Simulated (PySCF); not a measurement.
# 2,2,2-trifluoroethyl acetate (C4H5F3O2): runs on many settings

Aim: see how 2,2,2-trifluoroethyl acetate (C4H5F3O2) (`CC(=O)OCC(F)(F)F`) answers to the choice of functional, basis, grid and SCF options.

Programs: PySCF 2.14.0, with density-fitted response routines of our own. Each step states its level of theory. These are calculated values for one molecule in the gas phase, unless marked as measured. Atoms are numbered from 0 throughout.

### 1 Starting geometry

14 atoms, charge 0, multiplicity 1; geometry from: GFN2-xTB.

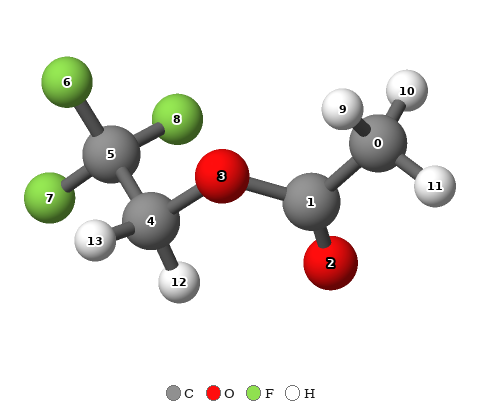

The starting geometry (carbon grey, oxygen red, fluorine green, hydrogen white), atoms numbered; sticks join atoms by distance.

### 2 Nuclear shieldings: PBE/pcSseg-1

The job: settings as JSON, then the geometry in Å.

```
{"job": {"kind": "nmr", "xc": "PBE", "basis": "pcSseg-1", "pop": true, "scf": {"level_shift": 0.2, "aux": "def2-qzvpp-jkfit"}}, "charge": 0, "multiplicity": 1}
C      2.421786     0.188620    -0.007490
C      1.108601    -0.453224    -0.328276
O      0.865736    -1.160428    -1.262516
O      0.181251    -0.126933     0.611366
C     -1.134215    -0.587591     0.403718
C     -2.025599     0.575213    -0.033428
F     -2.178589     1.487177     0.932846
F     -3.252428     0.143048    -0.355451
F     -1.537433     1.214850    -1.098770
H      2.443689     0.506270     1.029717
H      2.542988     1.058106    -0.651530
H      3.229126    -0.506389    -0.220572
H     -1.145342    -1.350474    -0.386078
H     -1.520251    -0.988717     1.344299
```

Level: GIAO PBE/pcSseg-1 NMR shielding, non-relativistic, gas phase.

The run is started by

```bash
$ OMP_NUM_THREADS=1 python probes_run.py task.json out
```

One launch serves the whole session: the jobs run in the order shown.

The log of the run:

```text
final grid: 128920 points
cycle   1  E = -604.4245744310  dE =  1.508e+00  |g| = 1.383e+00  |ddm| = 3.233e+00
cycle   2  E = -604.0005823236  dE =  4.240e-01  |g| = 2.187e+00  |ddm| = 1.862e+00
cycle   3  E = -604.7269272072  dE = -7.263e-01  |g| = 4.610e-01  |ddm| = 8.634e-01
cycle   4  E = -604.7638856145  dE = -3.696e-02  |g| = 1.212e-01  |ddm| = 2.522e-01
cycle   5  E = -604.7667669770  dE = -2.881e-03  |g| = 1.877e-02  |ddm| = 8.843e-02
cycle   6  E = -604.7668344696  dE = -6.749e-05  |g| = 1.230e-02  |ddm| = 2.289e-02
cycle   7  E = -604.7668588075  dE = -2.434e-05  |g| = 3.804e-03  |ddm| = 8.148e-03
cycle   8  E = -604.7668612244  dE = -2.417e-06  |g| = 1.363e-03  |ddm| = 3.037e-03
cycle   9  E = -604.7668615159  dE = -2.914e-07  |g| = 2.325e-04  |ddm| = 9.676e-04
cycle  10  E = -604.7668615268  dE = -1.091e-08  |g| = 9.560e-05  |ddm| = 2.724e-04
cycle  11  E = -604.7668615284  dE = -1.614e-09  |g| = 3.065e-05  |ddm| = 7.059e-05
cycle  12  E = -604.7668615285  dE = -1.439e-10  |g| = 1.683e-05  |ddm| = 2.790e-05
level shift removed, Fock matrix diagonalised once more
converged SCF energy = -604.7668615285

GIAO shielding tensors (ppm)
atom      isotropic    diamagn.    paramagn.     s11        s22        s33       span
  0 C      161.128     249.591     -88.463    141.222    152.321    189.840     48.618
  1 C       10.890     251.779    -240.889    -90.730     59.022     64.379    155.109
  2 O      -90.355     403.672    -494.027   -359.097   -221.811    309.844    668.941
  3 O      121.447     403.001    -281.554    -49.257    196.767    216.831    266.088
  4 C      118.598     249.629    -131.031     87.017    120.181    148.594     61.577
  5 C       45.207     244.621    -199.414     40.345     44.704     50.571     10.226
  6 F      239.393     473.826    -234.433    155.858    235.625    326.695    170.837
  7 F      244.777     469.400    -224.624    159.816    247.847    326.666    166.850
  8 F      247.554     477.581    -230.027    168.993    247.792    325.876    156.882
  9 H       29.472      29.859      -0.387     24.949     29.721     33.746      8.798
 10 H       29.221      28.659       0.562     26.320     27.436     33.908      7.588
 11 H       29.566      27.076       2.491     25.845     27.703     35.151      9.306
 12 H       25.735      30.989      -5.254     22.262     27.278     27.665      5.403
 13 H       27.846      29.057      -1.210     23.391     27.775     32.372      8.981
```

Wall time 97 s (1 thread of Intel Xeon at 2.50GHz, shared host); peak memory 0.64 GiB.

Shifts follow as δ = σ(reference) − σ, with reference shieldings (ppm) from runs at the same level and on the same kind of geometry: ¹H TMS 31.64, ¹³C TMS 182.6, ¹⁹F CFCl3 137.7, ¹⁷O H2O 336.3. The references are single molecules in the gas phase, so shifts against H2O, NH3, PH3, H3PO4 or CFCl3 are not on the usual liquid scales and can be off by tens of ppm. Atoms listed in one row are averaged.

| atoms | environment | σ (ppm) | δ (ppm) |
| --- | --- | --- | --- |
| C1 | ester carbonyl carbon | 10.9 | 171.7 |
| C5 | CF3 carbon | 45.2 | 137.4 |
| C4 | sp3 CH2 bonded to O | 118.6 | 64.0 |
| C0 | methyl carbon α to a carbonyl | 161.1 | 21.5 |
| H12, H13 | hydrogen on an sp3 CH2 bonded to O | 26.79 | 4.85 |
| H9, H10, H11 | hydrogen on a methyl carbon α to a carbonyl | 29.42 | 2.22 |
| O2 | ester carbonyl oxygen | -90.4 | 426.7 |
| O3 | ester alkoxy oxygen | 121.4 | 214.9 |
| F6, F7, F8 | fluorine of a CF3 group | 243.9 | -106.2 |

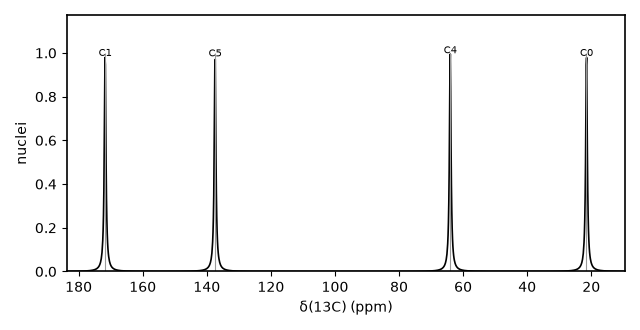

¹³C lines at the computed shifts, without couplings. Lines are broadened to a width of 0.60 ppm (Lorentzian).

The run also stored atomic charges by several schemes (e):

| atoms | Mulliken | IAO | Hirshfeld | ESP fit |
| --- | --- | --- | --- | --- |
| C0 | -0.20 | -0.48 | -0.10 | -0.63 |
| C1 | 0.31 | 0.49 | 0.20 | 0.78 |
| O2 | -0.35 | -0.42 | -0.23 | -0.51 |
| O3 | -0.42 | -0.32 | -0.09 | -0.33 |
| C4 | 0.02 | -0.13 | -0.02 | -0.17 |
| C5 | 0.65 | 0.76 | 0.24 | 0.46 |
| F6, F7, F8 | -0.23 | -0.26 | -0.09 | -0.16 |

ESP fit charges:

C0 -0.63; C1 0.78; O2 -0.51; O3 -0.33; C4 -0.17; C5 0.46; F6 -0.16; F7 -0.17; F8 -0.14; H9 0.17; H10 0.19; H11 0.19; H12 0.15; H13 0.16

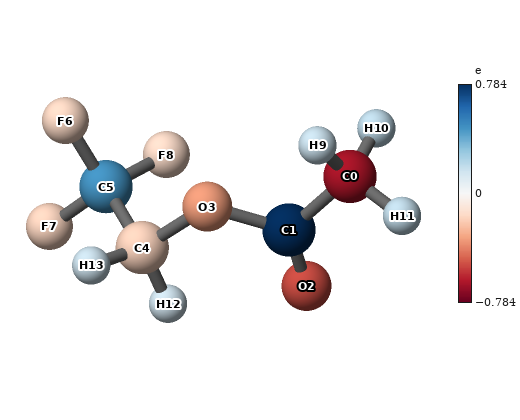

ESP fit charges, as colours on the atoms.

Mayer bond orders: C0–C1 1.02, C1–O2 1.99, C1–O3 1.06, O3–C4 0.91, C4–C5 1.00, C5–F6 1.06, C5–F7 1.04, C5–F8 1.06.

### 3 Nuclear shieldings: wB97X-D/pcSseg-1

Same as in step 2 but for these lines:

```diff
@@ -1,2 +1,2 @@
-{"job": {"kind": "nmr", "xc": "PBE", "basis": "pcSseg-1", "pop": true, "scf": {"level_shift": 0.2, "aux": "def2-qzvpp-jkfit"}}, "charge": 0, "multiplicity": 1}
+{"job": {"kind": "nmr", "xc": "wB97X-D", "basis": "pcSseg-1", "pop": true}, "charge": 0, "multiplicity": 1}
 C      2.421786     0.188620    -0.007490
```

Level: GIAO wB97X-D/pcSseg-1 NMR shielding, non-relativistic, gas phase.

The log of the run:

```text
coarse grid: 12880 points
cycle   1  E = -604.7953393797  dE =  1.772e+00  |g| = 1.320e+00  |ddm| = 3.206e+00
cycle   2  E = -604.6436480982  dE =  1.517e-01  |g| = 1.707e+00  |ddm| = 1.548e+00
cycle   3  E = -605.1048281418  dE = -4.612e-01  |g| = 1.796e-01  |ddm| = 9.163e-01
cycle   4  E = -605.1094561134  dE = -4.628e-03  |g| = 8.600e-02  |ddm| = 1.358e-01
cycle   5  E = -605.1106645862  dE = -1.208e-03  |g| = 1.282e-02  |ddm| = 4.875e-02
cycle   6  E = -605.1106981952  dE = -3.361e-05  |g| = 3.799e-03  |ddm| = 1.198e-02
cycle   7  E = -605.1107019367  dE = -3.741e-06  |g| = 1.488e-03  |ddm| = 3.992e-03
final grid: 128920 points
cycle   8  E = -605.2037116363  dE = -1.749e-04  |g| = 7.633e-03  |ddm| = 3.746e-02
cycle   9  E = -605.2037139189  dE = -2.283e-06  |g| = 7.203e-03  |ddm| = 7.810e-03
cycle  10  E = -605.2037207716  dE = -6.853e-06  |g| = 9.555e-04  |ddm| = 3.367e-03
cycle  11  E = -605.2037208997  dE = -1.281e-07  |g| = 5.369e-04  |ddm| = 9.558e-04
cycle  12  E = -605.2037209488  dE = -4.908e-08  |g| = 1.833e-04  |ddm| = 3.857e-04
cycle  13  E = -605.2037209547  dE = -5.900e-09  |g| = 2.236e-05  |ddm| = 1.281e-04
cycle  14  E = -605.2037209549  dE = -2.258e-10  |g| = 9.089e-06  |ddm| = 4.652e-05
converged SCF energy = -605.2037209549

GIAO shielding tensors (ppm)
atom      isotropic    diamagn.    paramagn.     s11        s22        s33       span
  0 C      163.990     249.057     -85.066    144.046    155.536    192.389     48.342
  1 C       10.391     251.454    -241.063    -98.143     57.692     71.623    169.765
  2 O      -95.284     403.784    -499.068   -379.613   -227.745    321.508    701.121
  3 O      144.217     403.868    -259.650    -29.047    216.786    244.913    273.960
  4 C      123.710     248.156    -124.446     94.867    123.810    152.452     57.584
  5 C       55.071     244.047    -188.977     51.297     55.330     58.585      7.288
  6 F      259.956     473.735    -213.779    174.271    257.698    347.900    173.629
  7 F      265.174     469.556    -204.381    177.770    269.733    348.020    170.250
  8 F      267.455     477.255    -209.800    185.341    269.622    347.401    162.060
  9 H       29.631      29.715      -0.084     25.031     29.793     34.070      9.040
 10 H       29.362      28.491       0.871     26.366     27.405     34.316      7.950
 11 H       29.662      27.038       2.625     25.735     27.715     35.537      9.802
 12 H       25.985      30.753      -4.768     22.261     27.676     28.019      5.758
 13 H       27.965      28.811      -0.846     23.473     27.663     32.759      9.286
```

Run time: 90 s. Hardware: 1 thread of Intel Xeon at 2.50GHz, shared host; peak memory 0.84 GiB.

Key values: δ C1 176.7, C5 132.0, C4 63.4, C0 23.1, H12 4.86, H9 2.28 ppm (means over like atoms).

### 4 NMR shieldings: wB97X-D/3-21G

Same as in step 3 but for these lines:

```diff
@@ -1,2 +1,2 @@
-{"job": {"kind": "nmr", "xc": "wB97X-D", "basis": "pcSseg-1", "pop": true}, "charge": 0, "multiplicity": 1}
+{"job": {"kind": "nmr", "xc": "wB97X-D", "basis": "3-21G", "pop": false}, "charge": 0, "multiplicity": 1}
 C      2.421786     0.188620    -0.007490
```

Method: GIAO wB97X-D/3-21G NMR shielding, non-relativistic, gas phase.

The log of the run:

```text
coarse grid: 12880 points
cycle   1  E = -601.5073548526  dE =  1.629e+00  |g| = 1.277e+00  |ddm| = 3.732e+00
cycle   2  E = -601.3854865597  dE =  1.219e-01  |g| = 1.648e+00  |ddm| = 2.234e+00
cycle   3  E = -601.8342175479  dE = -4.487e-01  |g| = 2.083e-01  |ddm| = 1.287e+00
cycle   4  E = -601.8414332374  dE = -7.216e-03  |g| = 6.719e-02  |ddm| = 1.968e-01
cycle   5  E = -601.8421893123  dE = -7.561e-04  |g| = 1.028e-02  |ddm| = 5.159e-02
cycle   6  E = -601.8422142110  dE = -2.490e-05  |g| = 3.879e-03  |ddm| = 1.437e-02
cycle   7  E = -601.8422179203  dE = -3.709e-06  |g| = 1.407e-03  |ddm| = 5.143e-03
final grid: 128920 points
cycle   8  E = -601.9546661815  dE = -1.192e-04  |g| = 1.606e-02  |ddm| = 3.693e-02
cycle   9  E = -601.9546700024  dE = -3.821e-06  |g| = 1.578e-02  |ddm| = 1.943e-02
cycle  10  E = -601.9547044509  dE = -3.445e-05  |g| = 8.798e-04  |ddm| = 9.656e-03
cycle  11  E = -601.9547045983  dE = -1.474e-07  |g| = 5.067e-04  |ddm| = 1.181e-03
cycle  12  E = -601.9547046390  dE = -4.068e-08  |g| = 2.435e-04  |ddm| = 5.600e-04
cycle  13  E = -601.9547046498  dE = -1.086e-08  |g| = 2.709e-05  |ddm| = 2.174e-04
cycle  14  E = -601.9547046500  dE = -1.642e-10  |g| = 1.165e-05  |ddm| = 3.720e-05
converged SCF energy = -601.9547046500

GIAO shielding tensors (ppm)
atom      isotropic    diamagn.    paramagn.     s11        s22        s33       span
  0 C      188.202     248.923     -60.721    171.088    179.084    214.434     43.346
  1 C       56.509     242.308    -185.799    -38.078     99.330    108.275    146.353
  2 O      -50.326     402.230    -452.556   -321.406   -181.986    352.414    673.819
  3 O      193.306     397.571    -204.264     35.790    262.816    281.314    245.524
  4 C      154.672     245.892     -91.220    124.330    157.383    182.305     57.975
  5 C       85.524     242.570    -157.046     81.000     86.499     89.073      8.073
  6 F      305.703     471.817    -166.114    244.859    309.420    362.831    117.972
  7 F      310.864     469.253    -158.389    250.599    318.982    363.010    112.412
  8 F      311.072     474.182    -163.110    255.321    316.453    361.443    106.122
  9 H       30.971      28.810       2.161     25.944     30.942     36.028     10.084
 10 H       30.649      28.366       2.283     26.950     28.810     36.186      9.236
 11 H       31.001      28.989       2.012     26.735     28.737     37.530     10.795
 12 H       27.686      29.710      -2.024     23.041     29.228     30.789      7.749
 13 H       29.333      29.817      -0.484     23.993     29.074     34.932     10.939
```

Run time: 31 s. Hardware: 1 thread of Intel Xeon at 2.50GHz, shared host; peak memory 0.55 GiB.

This run: δ C1 153.8, C5 124.8, C4 55.6, C0 22.1, H12 4.85, H9 2.49 ppm (means over like atoms).

### 5 J couplings: wB97X-D/aug-cc-pVDZ

Same as in step 4 but for these lines:

```diff
@@ -1,2 +1,2 @@
-{"job": {"kind": "nmr", "xc": "wB97X-D", "basis": "3-21G", "pop": false}, "charge": 0, "multiplicity": 1}
+{"job": {"kind": "j", "xc": "wB97X-D", "basis": "aug-cc-pVDZ"}, "charge": 0, "multiplicity": 1}
 C      2.421786     0.188620    -0.007490
```

With the program's defaults for keys left out, this is: wB97X-D/aug-cc-pVDZ indirect spin-spin coupling, non-relativistic, gas phase.

The log of the run:

```text
coarse grid: 12880 points
cycle   1  E = -605.0225521217  dE =  1.810e+00  |g| = 1.263e+00  |ddm| = 7.943e+00
cycle   2  E = -604.8720431846  dE =  1.505e-01  |g| = 1.641e+00  |ddm| = 3.724e+00
cycle   3  E = -605.3208257384  dE = -4.488e-01  |g| = 1.751e-01  |ddm| = 2.085e+00
cycle   4  E = -605.3255367451  dE = -4.711e-03  |g| = 7.976e-02  |ddm| = 2.890e-01
cycle   5  E = -605.3266543438  dE = -1.118e-03  |g| = 1.324e-02  |ddm| = 1.086e-01
cycle   6  E = -605.3266921126  dE = -3.777e-05  |g| = 3.692e-03  |ddm| = 3.267e-02
cycle   7  E = -605.3266958404  dE = -3.728e-06  |g| = 1.550e-03  |ddm| = 1.051e-02
final grid: 128920 points
cycle   8  E = -605.3304355601  dE = -1.568e-04  |g| = 7.683e-03  |ddm| = 2.727e-01
cycle   9  E = -605.3304386596  dE = -3.100e-06  |g| = 7.766e-03  |ddm| = 3.330e-02
cycle  10  E = -605.3304476651  dE = -9.006e-06  |g| = 7.340e-04  |ddm| = 9.709e-03
cycle  11  E = -605.3304477572  dE = -9.215e-08  |g| = 4.991e-04  |ddm| = 2.964e-03
cycle  12  E = -605.3304478037  dE = -4.645e-08  |g| = 1.835e-04  |ddm| = 1.054e-03
cycle  13  E = -605.3304478098  dE = -6.076e-09  |g| = 2.278e-05  |ddm| = 2.654e-04
cycle  14  E = -605.3304478100  dE = -2.747e-10  |g| = 8.806e-06  |ddm| = 1.268e-04
converged SCF energy = -605.3304478100

Indirect spin-spin couplings (Hz)
  i      j    bonds     total        FC       PSO       DSO        SD
  0 C    7 F    5      0.487     0.546     0.191    -0.240    -0.009
  0 C    9 H    1    131.480   129.920     0.803     0.757         -
  0 C   10 H    1    138.738   137.066     0.927     0.745         -
  0 C   11 H    1    137.592   136.026     0.842     0.724         -
  0 C   12 H    4     -0.548    -0.421     0.183    -0.309         -
  0 C   13 H    4     -0.287    -0.211     0.226    -0.302         -
  1 C    7 F    4     -0.491    -0.407     0.219    -0.229    -0.075
  1 C    9 H    2     -5.341    -5.153    -0.294     0.106         -
  1 C   10 H    2     -6.204    -6.295    -0.080     0.171         -
  1 C   11 H    2     -4.367    -4.215    -0.261     0.109         -
  1 C   12 H    3      4.065     4.455    -0.641     0.251         -
  1 C   13 H    3      3.564     3.769     0.164    -0.369         -
  2 O    6 F    5     -0.597    -0.573    -0.204     0.141     0.040
  2 O    8 F    5     -1.037    -0.775    -0.057    -0.066    -0.139
  2 O    9 H    3     -2.174    -2.750     0.253     0.323         -
  2 O   10 H    3     -1.517    -1.714     0.060     0.136         -
  2 O   11 H    3     -0.733    -1.131     0.342     0.056         -
  2 O   12 H    4      0.846     0.599     0.576    -0.329         -
  2 O   13 H    4      0.213    -0.041     0.087     0.166         -
  3 O    6 F    3      1.673     0.940     0.717    -0.088     0.103
  3 O    7 F    3      0.174     0.070     0.921     0.156    -0.972
  3 O    8 F    3      1.932     0.828     1.233    -0.103    -0.027
  3 O    9 H    3     -1.500    -1.493     0.186    -0.193         -
  3 O   10 H    3     -0.116    -0.201     0.012     0.073         -
  3 O   11 H    3     -4.054    -4.182    -0.064     0.192         -
  3 O   12 H    2     -0.969    -0.421    -0.542    -0.006         -
  3 O   13 H    2     -6.171    -5.754    -0.386    -0.031         -
  4 C    6 F    2     26.111    26.868    -2.146     0.133     1.257
  4 C    7 F    2     39.702    42.879    -3.235     0.162    -0.103
  4 C    8 F    2     23.550    24.680    -2.313     0.149     1.033
  4 C    9 H    4      0.499     0.598     0.149    -0.247         -
  4 C   11 H    4      0.363     0.474     0.212    -0.323         -
  4 C   12 H    1    144.201   143.211    -0.358     1.349         -
  4 C   13 H    1    149.555   148.592    -0.301     1.265         -
  5 C    6 F    1   -225.431  -204.475   -28.475     1.543     5.976
  5 C    7 F    1   -218.476  -199.443   -27.058     1.520     6.505
  5 C    8 F    1   -223.625  -201.658   -29.344     1.573     5.803
  5 C   10 H    5      0.566     0.579     0.020    -0.033         -
  5 C   12 H    2     -5.686    -5.844    -0.304     0.462         -
  5 C   13 H    2     -4.309    -4.442    -0.271     0.404         -
  6 F    7 F    2    125.052   104.826   -21.019    -0.186    41.430
  6 F    8 F    2    105.791   100.406   -33.910    -0.075    39.370
  6 F   11 H    6     -0.286    -0.013     0.585    -0.838    -0.020
  6 F   12 H    3     18.350    19.731     0.591    -1.867    -0.105
  6 F   13 H    3      1.529     1.667    -0.125     0.400    -0.413
  7 F    8 F    2    126.071   100.118   -15.018    -0.141    41.112
  7 F    9 H    6     -0.273     0.016     0.577    -0.888     0.023
  7 F   11 H    6     -0.295    -0.034     0.646    -0.930     0.023
  7 F   12 H    3      0.330     0.999    -0.641     0.570    -0.597
  7 F   13 H    3     -2.353    -1.806    -0.229     0.092    -0.410
  8 F    9 H    6     -0.236    -0.029     0.134    -0.335    -0.007
  8 F   11 H    6     -0.345    -0.046     0.395    -0.695     0.001
  8 F   12 H    3     -0.292    -0.295    -0.014     0.279    -0.262
  8 F   13 H    3     15.405    16.720     0.653    -1.971     0.002
  9 H   10 H    2    -13.163   -12.697     2.006    -2.472         -
  9 H   11 H    2    -10.208    -9.649     2.137    -2.695         -
  9 H   12 H    5     -0.384    -0.039     0.940    -1.285         -
  9 H   13 H    5     -0.172    -0.031     0.465    -0.606         -
 10 H   11 H    2    -14.429   -13.990     2.029    -2.468         -
 10 H   12 H    5     -0.235     0.078     0.807    -1.121         -
 10 H   13 H    5     -0.205     0.149     0.996    -1.350         -
 11 H   12 H    5     -0.331    -0.042     0.731    -1.020         -
 12 H   13 H    2    -10.849   -10.484     1.090    -1.454         -
```

Wall time 3.1 min (1 thread of Intel Xeon at 2.50GHz, shared host); peak memory 1.1 GiB.

The basis is not made for couplings: without tight functions at the nuclei these values are rough.

Couplings of 1 Hz or more, nine at most for each number of bonds, with means over like pairs (isotopes 13C, 19F, 1H, 17O):

| pair | bonds | J (Hz) | Fermi contact (Hz) |
| --- | --- | --- | --- |
| C5–F6 | 1 | -222.5 | -201.9 |
| C4–H12 | 1 | 146.9 | 145.9 |
| C0–H9 | 1 | 135.9 | 134.3 |
| F6–F7 | 2 | 119.0 | 101.8 |
| C4–F6 | 2 | 29.8 | 31.5 |
| H9–H10 | 2 | -12.6 | -12.1 |
| H12–H13 | 2 | -10.8 | -10.5 |
| C1–H9 | 2 | -5.3 | -5.2 |
| C5–H12 | 2 | -5.0 | -5.1 |
| O3–H12 | 2 | -3.6 | -3.1 |
| F6–H12 | 3 | 5.5 | 6.2 |
| C1–H12 | 3 | 3.8 | 4.1 |
| O3–H9 | 3 | -1.9 | -2.0 |
| O2–H9 | 3 | -1.5 | -1.9 |
| O3–F6 | 3 | 1.3 | 0.6 |

The spin-dipole term was solved for some atoms only; pairs without it lack that part.

The response was solved for the nuclei of F, H alone, so couplings that need other nuclei can be missing.

Quadrupole couplings from the field gradients of the same density:

| atom | isotope | eQq/h (MHz) | η |
| --- | --- | --- | --- |
| O3 | 17O | -9.763 | 0.42 |
| O2 | 17O | 8.807 | 0.13 |

Shifts (PBE/pcSseg-1, unscaled) and these couplings together give the proton spectrum at 400 MHz below.

¹H NMR δ 4.85 (q, J = 5.5 Hz, 2H), 2.22 (s, 3H). The letters are first-order; like nuclei with unlike couplings give more lines.

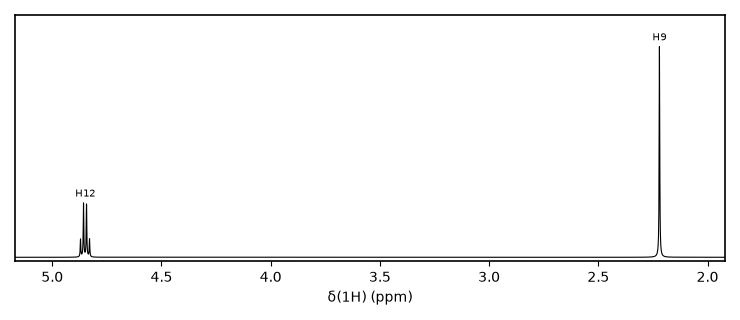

Simulated proton spectrum at 400 MHz, by exact diagonalisation of each spin system; lines 1.2 Hz wide, exchangeable protons uncoupled.

(Continued in part 2 of 2.)
